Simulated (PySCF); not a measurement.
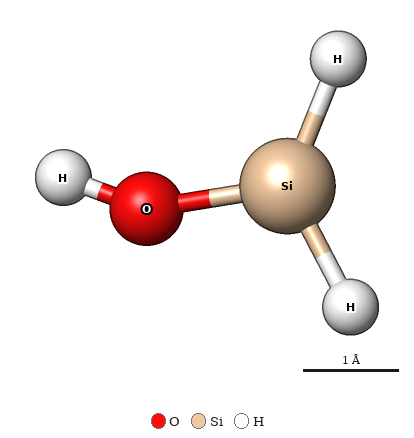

The input geometry (ball-and-stick view, seen at a tilt). Bond lengths as drawn: H–O 0.96 Å, H–Si 1.45 Å and O–Si 1.56 Å.

## SiH₃O (charge +1): geometry relaxation

The run: geometry relaxation of SiH₃O, charge +1. Method and program: PBE0-D3(BJ)/def2-SVP geometry optimisation, gas phase (PySCF 2.14.0).

Input file:
```
{"job": {"xc": "PBE0", "basis": "def2-SVP", "d3": "d3bj", "grid": 1, "kind": "geom"}, "charge": 1, "multiplicity": 1}
O      1.064901    -0.392971    -0.179909
Si    -0.374577     0.158057    -0.391456
H      1.994896    -0.262925     0.032631
H     -1.255952    -0.931700    -0.746733
H     -0.678988     1.567469    -0.231536
```

The first line tells a small driver script what to run in PySCF; the rest is the geometry in Å.

Machine: 1 CPU thread, shared host.

Launch command:
```bash
OMP_NUM_THREADS=1 python <driver script> task.json out
```

Log:
```
step   0  E = -365.86698913  max force = 0.011296
step   1  E = -365.86955670  max force = 0.007330
step   2  E = -365.86954987  max force = 0.006046
step   3  E = -365.86990371  max force = 0.001825
step   4  E = -365.86991369  max force = 0.000588
step   5  E = -365.86991763  max force = 0.000053
optimisation converged
```

Trajectory as extended XYZ (Å, eV, eV/Å), 6 frames, from step=0 to step=5:
```
5
Properties=species:S:1:pos:R:3:forces:R:3 step=0 energy=-9955.74787
O     1.0649   -0.3930   -0.1799    0.5809  -0.3572   0.0629
Si   -0.3746    0.1581   -0.3915    0.0619  -0.1327  -0.0082
H     1.9949   -0.2629    0.0326    0.0948   0.2148   0.0546
H    -1.2559   -0.9317   -0.7467   -0.5688  -0.2037  -0.1501
H    -0.6790    1.5675   -0.2315   -0.1688   0.4788   0.0407
5
Properties=species:S:1:pos:R:3:forces:R:3 step=1 energy=-9955.81774
O     1.1265   -0.4466   -0.1765    0.2611  -0.2411   0.0113
Si   -0.3395    0.0769   -0.3980   -0.3769   0.2595  -0.0351
H     1.9810   -0.0571    0.0640   -0.0527   0.0560  -0.0012
H    -1.3381   -0.9387   -0.7661    0.1051  -0.0928   0.0067
H    -0.6748    1.5056   -0.2413    0.0635   0.0184   0.0182
5
Properties=species:S:1:pos:R:3:forces:R:3 step=2 energy=-9955.81755
O     1.1357   -0.4923   -0.1888    0.1401   0.2498   0.0791
Si   -0.3347    0.0674   -0.3970   -0.3109  -0.1137  -0.0856
H     1.9027    0.0499    0.0616    0.0954  -0.1417  -0.0092
H    -1.2973   -0.9868   -0.7662    0.0166   0.0877   0.0150
H    -0.6494    1.5044   -0.2265    0.0588  -0.0821   0.0007
5
Properties=species:S:1:pos:R:3:forces:R:3 step=3 energy=-9955.82718
O     1.1277   -0.4585   -0.1834   -0.0616  -0.0214  -0.0173
Si   -0.3510    0.0717   -0.3995    0.0938   0.0181   0.0214
H     1.9438    0.0048    0.0619   -0.0010   0.0119   0.0016
H    -1.3087   -0.9819   -0.7692    0.0023   0.0165   0.0030
H    -0.6550    1.5066   -0.2268   -0.0336  -0.0252  -0.0086
5
Properties=species:S:1:pos:R:3:forces:R:3 step=4 energy=-9955.82746
O     1.1300   -0.4601   -0.1857    0.0161   0.0012  -0.0002
Si   -0.3459    0.0742   -0.3972   -0.0302  -0.0036  -0.0074
H     1.9485   -0.0003    0.0590   -0.0040   0.0028   0.0011
H    -1.3060   -0.9754   -0.7695    0.0044  -0.0070   0.0002
H    -0.6697    1.5035   -0.2238    0.0137   0.0067   0.0062
5
Properties=species:S:1:pos:R:3:forces:R:3 step=5 energy=-9955.82756
O     1.1311   -0.4583   -0.1889    0.0023   0.0002  -0.0002
Si   -0.3473    0.0720   -0.3972   -0.0022   0.0009  -0.0013
H     1.9459    0.0070    0.0580   -0.0008   0.0004  -0.0009
H    -1.3043   -0.9799   -0.7709    0.0010  -0.0014  -0.0003
H    -0.6686    1.5014   -0.2182   -0.0003  -0.0002   0.0027
```

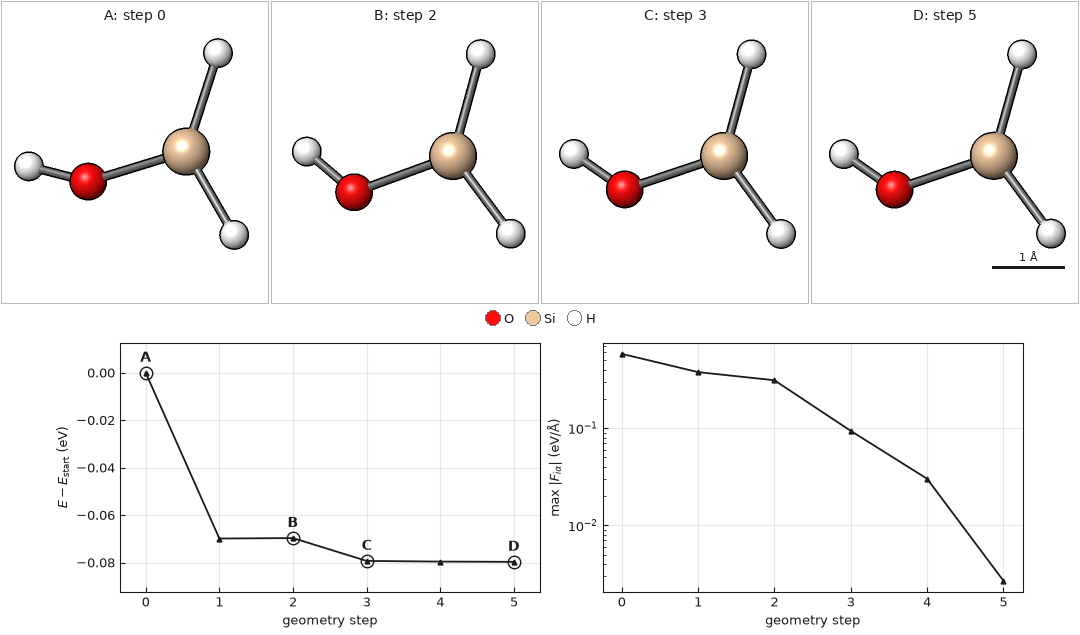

Frames of the relaxation (ball-and-stick view, seen at a tilt) above the curves, on which the letters mark them (steps are counted from 0).

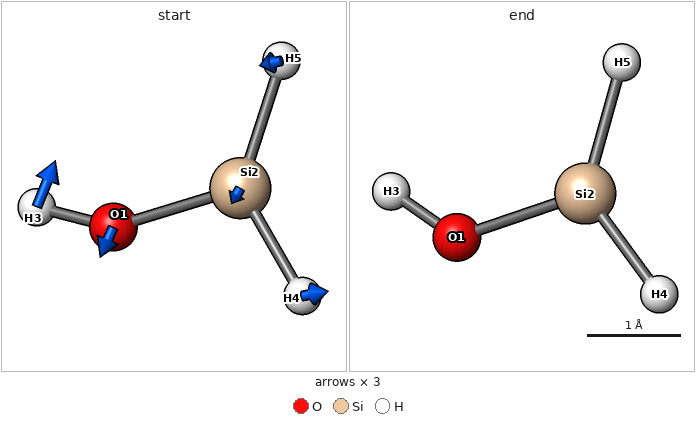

Before (left) and after (right) the relaxation, at one scale (ball-and-stick view, seen at a tilt). The blue arrows give the displacements, magnified 3 times. After 5 geometry steps the energy has fallen by 0.080 eV. Largest force component: 0.58 eV/Å at the start, 0.0027 eV/Å at the end. H3 moves most after the best rigid fit: 0.18 Å. By element the largest moves are H 0.18 Å, O 0.12 Å, Si 0.07 Å. Distances before and after: O1–Si2 1.556 → 1.584 Å, Si2–H5 1.451 → 1.476 Å, Si2–H4 1.446 → 1.470 Å, O1–H3 0.963 → 0.970 Å. Among the angles that change: Si2–O1–H3 151.2° → 131.0°, O1–Si2–H4 109.3° → 113.7°, H4–Si2–H5 129.2° → 125.6°. (Atoms are counted from 1 in the order of the input.)

Results in brief:

| quantity | value |
| --- | --- |
| outcome | converged |
| total energy | −365.869918 hartree |
| point group | Cs |
| wall time | 2.8 s |
| peak memory | 0.39 GiB |

Hardware used: one thread of Arm Neoverse V1. The machine was shared with other jobs.
